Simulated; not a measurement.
# C₃H₄Zn: an energy map over two coordinates

How does the energy of C3H4Zn, SMILES C=C=[CH][ZnH] change over two coordinates at once? A grid of runs gives the map.

Program: an electronic-structure code. Level of theory: RKS r2SCAN-D4/def2-SVP. These are calculated values, not measurements.

## Step 1: The system as given

SMILES `C=C=[CH][ZnH]`, 8 atoms, charge 0, spin multiplicity 1.

Atoms are counted from 1 here; the program's logs count them from 0.

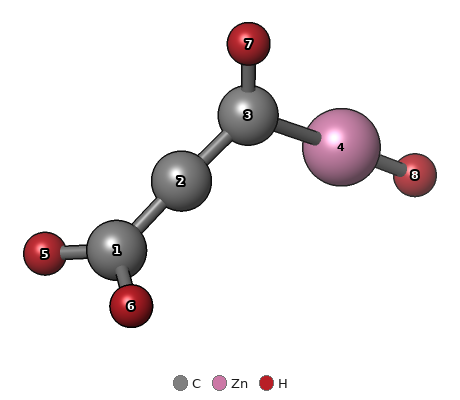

As it starts; carbon grey, zinc pink, hydrogen red; atoms are numbered from 1 in the order of the file.

Geometry (Å):

```xyz
8

C    -0.49186    1.68699   -0.28890
C     0.23200    0.59610   -0.10451
C     0.89474   -0.52543    0.08718
Zn   -0.10577   -2.15256    0.37078
H    -0.79909    2.00654   -1.29940
H    -0.79600    2.32355    0.55959
H     2.00173   -0.50019    0.08053
H    -0.93575   -3.43499    0.59472
```

This geometry comes from a loose relaxation at PBE in a small basis, which is not shown.

## Step 2: Relaxing the molecule

Input file input.yaml:

```yaml
crystal:
  periodic: [false, false, false]
  atoms:
    - { symbol: C, position_ang: [-0.49186, 1.686991, -0.288898] }
    - { symbol: C, position_ang: [0.231995, 0.5961, -0.104508] }
    - { symbol: C, position_ang: [0.894744, -0.525432, 0.087179] }
    - { symbol: Zn, position_ang: [-0.105772, -2.152562, 0.370775] }
    - { symbol: H, position_ang: [-0.79909, 2.006542, -1.299397] }
    - { symbol: H, position_ang: [-0.795997, 2.323548, 0.559588] }
    - { symbol: H, position_ang: [2.001726, -0.500189, 0.080527] }
    - { symbol: H, position_ang: [-0.935747, -3.434988, 0.594725] }
basis:
  gaussian: { orbitals: def2-SVP }
hamiltonian:
  xc: r2scan
  dispersion: d4
output:
  forces: true
relax:
  f_tol: 0.003
  max_steps: 120
```

On the command line:

```
$ dft run input.yaml --threads 1 --pin off --max-ram 2560MiB --backend cpu --events-out ev --progress --plain --runs-dir out
```

Log, cut to the lines that bear on the results:

```text
Warning: RAYON_NUM_THREADS=1 ignored (pool sized by the plan → 1); use --threads N
[...]
Functional definition: r2SCAN
[...]
1064 factors; their error is unknown
[...]
mean field -51582.10164433 eV, -1895.6072718248 hartree, gradient 4.0e-5 eV, S^2 0.000000; 0 other end points of the search recorded, 0 dependent functions left out
[...]
reference -51582.10165855 eV, -1895.6072723475 hartree; 26, 26 occupied and 67, 67 virtual orbitals, 1064 factors
relax step   1: F+E_penalty+E_count = -51582.13632888 eV  Δ(F+E_penalty+E_count) = +0.000e0 eV  max|allowed force component| = 2.356e-1 eV/Å  Δτ_max = 0.0000 Å  (29 SCF iters, accepted)
[...]
relax step   4: F+E_penalty+E_count = -51582.14441543 eV  Δ(F+E_penalty+E_count) = -2.027e-3 eV  max|allowed force component| = 2.654e-2 eV/Å  Δτ_max = 0.0202 Å  (32 SCF iters, accepted)
[...]
relax step   7: F+E_penalty+E_count = -51582.14476709 eV  Δ(F+E_penalty+E_count) = -4.494e-5 eV  max|allowed force component| = 8.583e-3 eV/Å  Δτ_max = 0.0088 Å  (32 SCF iters, accepted)
[...]
relax step  10: F+E_penalty+E_count = -51582.14479116 eV  Δ(F+E_penalty+E_count) = -8.497e-6 eV  max|allowed force component| = 4.227e-3 eV/Å  Δτ_max = 0.0074 Å  (32 SCF iters, accepted)
[...]
relax step  11: F+E_penalty+E_count = -51582.14476708 eV  Δ(F+E_penalty+E_count) = +2.408e-5 eV  max|allowed force component| = 1.263e-2 eV/Å  Δτ_max = 0.0057 Å  (32 SCF iters, rejected (line search))
[...]
relax step  12: F+E_penalty+E_count = -51582.14479344 eV  Δ(F+E_penalty+E_count) = -2.284e-6 eV  max|allowed force component| = 7.204e-4 eV/Å  Δτ_max = 0.0006 Å  (20 SCF iters, accepted)
1064 factors; their error is unknown
[...]
mean field -51582.10989410 eV, -1895.6075749983 hartree, gradient 8.8e-5 eV, S^2 0.000000; 1 other end points of the search recorded, 0 dependent functions left out
[...]
reference -51582.10990829 eV, -1895.6075755199 hartree; 26, 26 occupied and 67, 67 virtual orbitals, 1064 factors
Total energy: -51582.14480764 eV, -1895.6088580472 hartree
Atom 0 at    -0.494923     1.661387    -0.284452 Å, force    -0.000525     0.000720    -0.000144 eV/Å
Atom 1 at     0.239100     0.584112    -0.101186 Å, force    -0.000075     0.000067     0.000089 eV/Å
Atom 2 at     0.912858    -0.524269     0.087624 Å, force     0.000201    -0.000022    -0.000096 eV/Å
Atom 3 at    -0.107243    -2.125888     0.366109 Å, force    -0.000118    -0.000395    -0.000024 eV/Å
Atom 4 at    -0.804885     1.973060    -1.288147 Å, force     0.000100    -0.000115     0.000663 eV/Å
Atom 5 at    -0.799663     2.290870     0.559057 Å, force     0.000204    -0.000303    -0.000613 eV/Å
Atom 6 at     2.012588    -0.481499     0.077108 Å, force     0.000272    -0.000006     0.000089 eV/Å
Atom 7 at    -0.957832    -3.377763     0.583879 Å, force    -0.000058     0.000054     0.000036 eV/Å
Dipole moment:     0.049149    -0.066986     0.011400 e Å
```

Wall time 78 s (1 thread of Arm Neoverse V1, shared host); peak memory 0.14 GiB.

Step by step: (the energy doesn't fall at every step)

| step | energy from step 1 (eV) | largest force component (eV/Å) |
| --- | --- | --- |
| 1 | 0.0000 | 0.2356 |
| 2 | -0.0061 | 0.0924 |
| 3 | -0.0056 | 0.1878 |
| 4 | -0.0081 | 0.0265 |
| 5 | -0.0083 | 0.0213 |
| 6 | -0.0084 | 0.0126 |
| 7 | -0.0084 | 0.0086 |
| 8 | -0.0049 | 0.4444 |
| 9 | -0.0085 | 0.0038 |
| 10 | -0.0085 | 0.0042 |
| 11 | -0.0084 | 0.0126 |
| 12 | -0.0085 | 0.0007 |

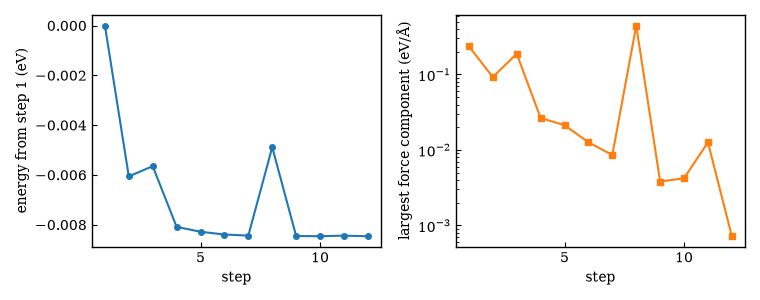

Energy and largest force along the relaxation.

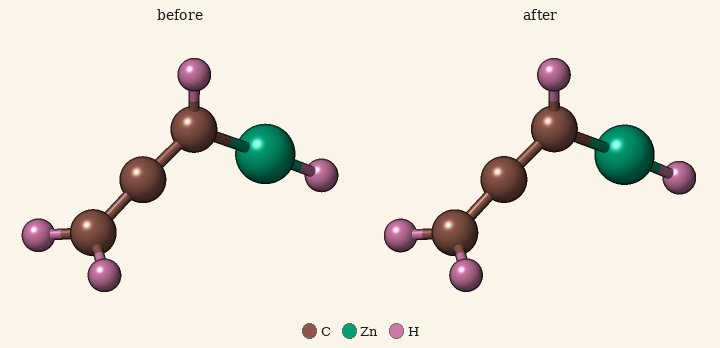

Before and after, at one scale.

Bonds that changed most:

```csv
bond,before (Å),after (Å),change (Å)
Zn4–H8,1.544,1.529,-0.015
C3–Zn4,1.931,1.919,-0.012
C1–H6,1.103,1.096,-0.008
C1–H5,1.103,1.096,-0.008
C3–H7,1.107,1.101,-0.007
C2–C3,1.317,1.311,-0.006
C1–C2,1.322,1.316,-0.006
```

## Step 3: Setting up the map

The axes are (1) angle C1–C2–C3 (carried through 180): 9 values from 140 to 220 °; (2) change of the bonds C2–C1, C2–C3, all alike: 9 values from −0.144 to 0.223 Å.

Nothing else is relaxed (all other coordinates rigid). Energies count from the relaxed molecule at the same level. Points are written as (first, second).

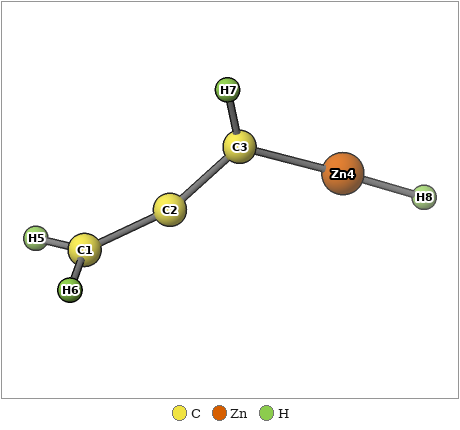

The geometry at (200°, 0.223 Å).

Of the runs on the grid, 3 are shown in the steps below; the others differ only in the two coordinates.

## Step 4: The run at (200°, 0.223 Å)

Input file input.yaml:

```yaml
crystal:
  periodic: [false, false, false]
  atoms:
    - { symbol: C, position_ang: [-0.347792, 1.986894, -0.340973] }
    - { symbol: C, position_ang: [0.2391, 0.584112, -0.101186] }
    - { symbol: C, position_ang: [1.273537, -0.53241, 0.087905] }
    - { symbol: Zn, position_ang: [0.597359, -2.302228, 0.394292] }
    - { symbol: H, position_ang: [-0.55658, 2.34933, -1.353726] }
    - { symbol: H, position_ang: [-0.551416, 2.667248, 0.49346] }
    - { symbol: H, position_ang: [2.342526, -0.274807, 0.040483] }
    - { symbol: H, position_ang: [0.016661, -3.696015, 0.635666] }
basis:
  gaussian: { orbitals: def2-SVP }
hamiltonian:
  xc: r2scan
  dispersion: d4
output:
  forces: true
```

On the command line:

```
$ dft run input.yaml --threads 1 --pin off --max-ram 2560MiB --backend cpu --events-out ev --progress --plain --runs-dir out
```

Log, cut to the lines that bear on the results:

```text
Warning: RAYON_NUM_THREADS=1 ignored (pool sized by the plan → 1); use --threads N
[...]
Functional definition: r2SCAN
[...]
1064 factors; their error is unknown
[...]
mean field -51579.73147264 eV, -1895.5201696218 hartree, gradient 1.0e-5 eV, S^2 0.000000; 0 other end points of the search recorded, 0 dependent functions left out
[...]
reference -51579.73148713 eV, -1895.5201701543 hartree; 26, 26 occupied and 67, 67 virtual orbitals, 1064 factors
Total energy: -51579.76447213 eV, -1895.5213823309 hartree
Atom 0 at    -0.347792     1.986894    -0.340973 Å, force     2.976056    -6.436820     1.099651 eV/Å
Atom 1 at     0.239100     0.584112    -0.101186 Å, force     3.010750     1.973991    -0.349221 eV/Å
Atom 2 at     1.273537    -0.532410     0.087905 Å, force    -5.535851     4.575320    -0.771188 eV/Å
Atom 3 at     0.597359    -2.302228     0.394292 Å, force    -0.110656     0.142497    -0.024232 eV/Å
Atom 4 at    -0.556580     2.349330    -1.353726 Å, force    -0.106165    -0.412939    -0.061806 eV/Å
Atom 5 at    -0.551416     2.667248     0.493460 Å, force    -0.105382    -0.368405     0.196823 eV/Å
Atom 6 at     2.342526    -0.274807     0.040483 Å, force    -0.157261     0.523161    -0.089428 eV/Å
Atom 7 at     0.016661    -3.696015     0.635666 Å, force     0.028510     0.003195    -0.000600 eV/Å
Dipole moment:     0.103060     0.043463    -0.007791 e Å
```

Run time: 5.7 s. Hardware: 1 thread of Arm Neoverse V1, shared host; peak memory 0.14 GiB.

On the map this point reads 230 kJ/mol.

## Step 5: Grid point (180°, −0.007 Å)

Input file input.yaml:

```yaml
crystal:
  periodic: [false, false, false]
  atoms:
    - { symbol: C, position_ang: [-0.462721, 1.673859, -0.2867] }
    - { symbol: C, position_ang: [0.2391, 0.584112, -0.101186] }
    - { symbol: C, position_ang: [0.937903, -0.50095, 0.08353] }
    - { symbol: Zn, position_ang: [-0.039897, -2.128006, 0.366265] }
    - { symbol: H, position_ang: [-0.760254, 1.993181, -1.291751] }
    - { symbol: H, position_ang: [-0.755041, 2.311004, 0.55545] }
    - { symbol: H, position_ang: [2.036133, -0.430219, 0.068202] }
    - { symbol: H, position_ang: [-0.857404, -3.401118, 0.587589] }
basis:
  gaussian: { orbitals: def2-SVP }
hamiltonian:
  xc: r2scan
  dispersion: d4
output:
  forces: true
```

On the command line:

```
$ dft run input.yaml --threads 1 --pin off --max-ram 2560MiB --backend cpu --events-out ev --progress --plain --runs-dir out
```

Log, cut to the lines that bear on the results:

```text
Warning: RAYON_NUM_THREADS=1 ignored (pool sized by the plan → 1); use --threads N
[...]
Functional definition: r2SCAN
[...]
1064 factors; their error is unknown
[...]
mean field -51582.10234260 eV, -1895.6072974857 hartree, gradient 1.8e-5 eV, S^2 0.000000; 0 other end points of the search recorded, 0 dependent functions left out
[...]
reference -51582.10235681 eV, -1895.6072980078 hartree; 26, 26 occupied and 67, 67 virtual orbitals, 1064 factors
Total energy: -51582.13723780 eV, -1895.6085798607 hartree
Atom 0 at    -0.462721     1.673859    -0.286700 Å, force    -0.295509     0.337076    -0.057139 eV/Å
Atom 1 at     0.239100     0.584112    -0.101186 Å, force     0.218858     0.138120    -0.024366 eV/Å
Atom 2 at     0.937903    -0.500950     0.083530 Å, force     0.124386    -0.454044     0.077700 eV/Å
Atom 3 at    -0.039897    -2.128006     0.366265 Å, force     0.010152    -0.014537     0.002382 eV/Å
Atom 4 at    -0.760254     1.993181    -1.291751 Å, force    -0.023899    -0.002344     0.004635 eV/Å
Atom 5 at    -0.755041     2.311004     0.555450 Å, force    -0.023815    -0.003697    -0.003479 eV/Å
Atom 6 at     2.036133    -0.430219     0.068202 Å, force    -0.006666     0.001577    -0.000157 eV/Å
Atom 7 at    -0.857404    -3.401118     0.587589 Å, force    -0.003508    -0.002149     0.000424 eV/Å
Dipole moment:     0.057701    -0.057993     0.009825 e Å
```

Run time: 6.3 s. Hardware: 1 thread of Arm Neoverse V1, shared host; peak memory 0.14 GiB.

On the map this point reads 0.7 kJ/mol.

## Step 6: Point (220°, −0.053 Å)

Input file input.yaml:

```yaml
crystal:
  periodic: [false, false, false]
  atoms:
    - { symbol: C, position_ang: [-0.032434, 1.800219, -0.309801] }
    - { symbol: C, position_ang: [0.2391, 0.584112, -0.101186] }
    - { symbol: C, position_ang: [1.235759, -0.172499, 0.026033] }
    - { symbol: Zn, position_ang: [0.88175, -2.031306, 0.346746] }
    - { symbol: H, position_ang: [-0.146221, 2.189923, -1.327545] }
    - { symbol: H, position_ang: [-0.141089, 2.507943, 0.519623] }
    - { symbol: H, position_ang: [2.243027, 0.26415, -0.052036] }
    - { symbol: H, position_ang: [0.555503, -3.503422, 0.60082] }
basis:
  gaussian: { orbitals: def2-SVP }
hamiltonian:
  xc: r2scan
  dispersion: d4
output:
  forces: true
```

On the command line:

```
$ dft run input.yaml --threads 1 --pin off --max-ram 2560MiB --backend cpu --events-out ev --progress --plain --runs-dir out
```

Log, cut to the lines that bear on the results:

```text
Warning: RAYON_NUM_THREADS=1 ignored (pool sized by the plan → 1); use --threads N
[...]
Functional definition: r2SCAN
[...]
1064 factors; their error is unknown
[...]
mean field -51580.83815751 eV, -1895.5608395408 hartree, gradient 4.0e-5 eV, S^2 0.000000; 0 other end points of the search recorded, 0 dependent functions left out
[...]
reference -51580.83817177 eV, -1895.5608400648 hartree; 26, 26 occupied and 67, 67 virtual orbitals, 1064 factors
Total energy: -51580.87317710 eV, -1895.5621264869 hartree
Atom 0 at    -0.032434     1.800219    -0.309801 Å, force    -2.651683     4.535975    -0.772720 eV/Å
Atom 1 at     0.239100     0.584112    -0.101186 Å, force     0.414073     0.600573    -0.104580 eV/Å
Atom 2 at     1.235759    -0.172499     0.026033 Å, force     2.798203    -5.110118     0.871126 eV/Å
Atom 3 at     0.881750    -2.031306     0.346746 Å, force     0.196566    -0.123901     0.020732 eV/Å
Atom 4 at    -0.146221     2.189923    -1.327545 Å, force    -0.284363     0.106615    -0.018714 eV/Å
Atom 5 at    -0.141089     2.507943     0.519623 Å, force    -0.284375     0.107085    -0.016549 eV/Å
Atom 6 at     2.243027     0.264150    -0.052036 Å, force    -0.129456    -0.032207     0.006063 eV/Å
Atom 7 at     0.555503    -3.503422     0.600820 Å, force    -0.058966    -0.084023     0.014641 eV/Å
Dipole moment:     0.105962     0.188802    -0.032820 e Å
```

Wall time 6 s (1 thread of Arm Neoverse V1, shared host); peak memory 0.14 GiB.

That is 123 kJ/mol from the zero.

## Step 7: Energy over the grid

81 points were computed. Energies in kJ/mol, from the relaxed molecule at the same level:

| change of the bonds C2–C1, C2–C3, all alike (Å) ↓, angle C1–C2–C3 (carried through 180) (°) → | 140 | 150 | 160 | 170 | 180 | 190 | 200 | 210 | 220 |
| --- | --- | --- | --- | --- | --- | --- | --- | --- | --- |
| 0.223 | 239 | 225 | 217 | 214 | 216 | 221 | 230 | 243 | 260 |
| 0.177 | 179 | 162 | 151 | 147 | 148 | 153 | 164 | 179 | 200 |
| 0.131 | 129 | 107 | 94 | 88 | 88 | 94 | 106 | 124 | 149 |
| 0.085 | 91 | 65 | 49 | 41 | 41 | 47 | 61 | 82 | 111 |
| 0.039 | 72 | 41 | 21 | 11 | 10 | 17 | 32 | 56 | 90 |
| −0.007 | 75 | 39 | 15 | 3 | 1 | 8 | 26 | 53 | 92 |
| −0.053 | 108 | 67 | 39 | 24 | 21 | 29 | 48 | 79 | 123 |
| −0.099 | 180 | 132 | 100 | 82 | 78 | 87 | 108 | 143 | 192 |
| −0.144 | 297 | 243 | 206 | 185 | 180 | 189 | 213 | 252 | 306 |

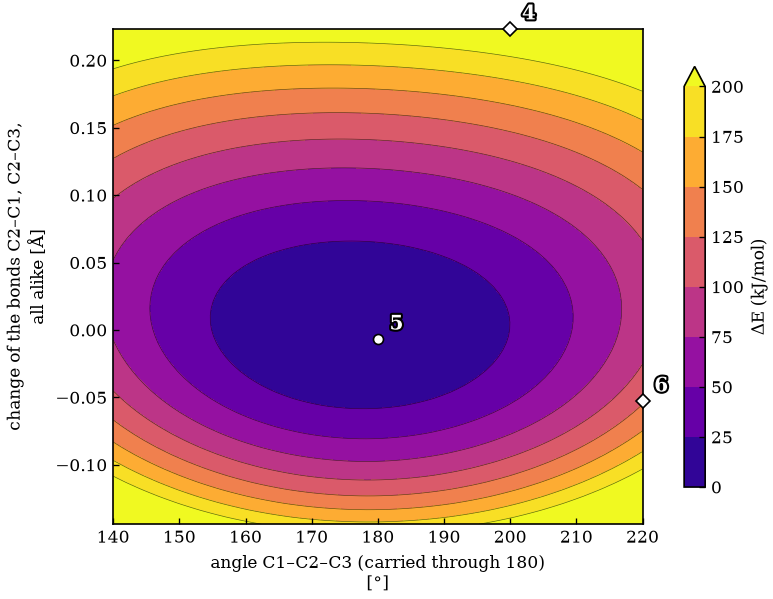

The map; numbers mark the steps of this session that print a point's run. Drawn: filled contours, one colour for all values above the top of the scale.

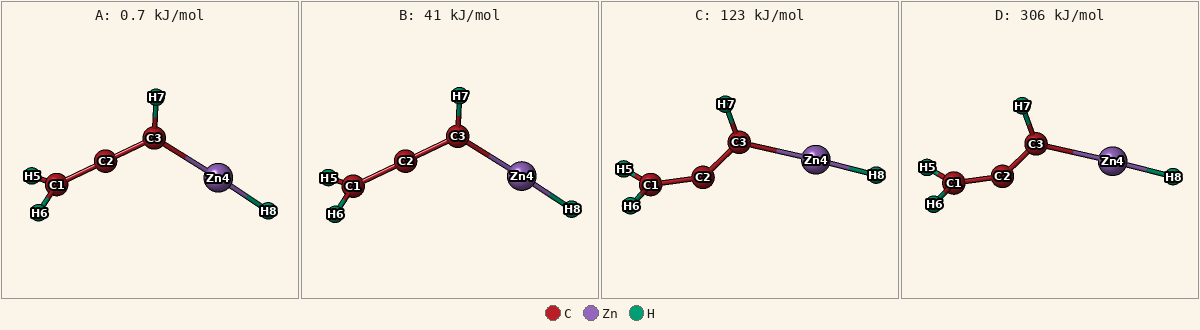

Structures on the grid, at one scale: A at (180°, −0.007 Å); B at (180°, 0.085 Å); C at (220°, −0.053 Å); D at (220°, −0.144 Å).

The dipole moment (D) at each point:

```csv
"change of the bonds C2–C1, C2–C3, all alike (Å) ↓, angle C1–C2–C3 (carried through 180) (°) →",140,150,160,170,180,190,200,210,220
0.223,0.81,0.65,0.54,0.47,0.41,0.41,0.54,0.82,1.20
0.177,0.78,0.63,0.53,0.46,0.41,0.41,0.53,0.80,1.17
0.131,0.75,0.61,0.51,0.45,0.41,0.41,0.53,0.78,1.14
0.085,0.71,0.58,0.50,0.44,0.41,0.41,0.52,0.76,1.11
0.039,0.68,0.56,0.48,0.43,0.40,0.41,0.51,0.75,1.09
−0.007,0.64,0.53,0.46,0.42,0.40,0.41,0.51,0.73,1.07
−0.053,0.59,0.50,0.44,0.40,0.39,0.40,0.50,0.72,1.05
−0.099,0.55,0.46,0.41,0.38,0.37,0.39,0.50,0.71,1.04
−0.144,0.51,0.42,0.38,0.36,0.35,0.38,0.49,0.71,1.04
```

## Step 8: What came out

```
               quantity                                                                          value
           lowest point                                                   (180°, −0.007 Å), 0.7 kJ/mol
 highest computed point                                  (220°, −0.144 Å), 305 kJ/mol above the lowest
      dipole moment (D)  0.35 at (180°, −0.144 Å) to 1.20 at (220°, 0.223 Å); 0.40 at the lowest point
time for the whole task                                                13 min on 1 thread, shared host
```

**Reading.** The lowest computed point is at (180°, −0.007 Å), 0.7 kJ/mol from the relaxed molecule at the same level. The grid is coarse, so the true minimum lies between grid points and may sit elsewhere than the lowest one. It is the only kind of minimum in the scanned range. The highest computed point, (220°, −0.144 Å), lies 305 kJ/mol above the lowest. Round the minimum the two coordinates are nearly uncoupled.
